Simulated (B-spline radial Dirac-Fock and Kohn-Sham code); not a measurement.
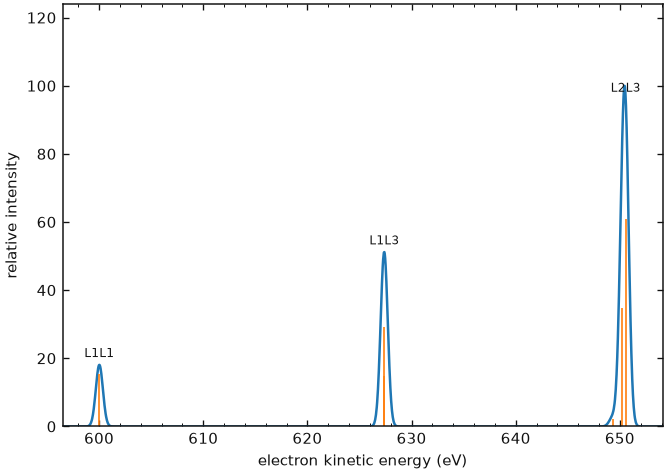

Auger groups that fill a K (1s) hole, broadened by 0.80 eV full width. Kinetic energies count from the vacuum level; very weak lines are left out. System: fluorine in charge state −1 (F⁻), configuration [Ne], inside a Watson sphere of charge +1 and radius 1.33 Å that stands in for a crystal. Computed with a B-spline radial code: independent-particle Coulomb rates on relativistic LDA orbitals, configuration-average energies from Dirac–Fock.

Q: How wide is the K level from this decay?

A: The non-radiative width is 0.209 eV.
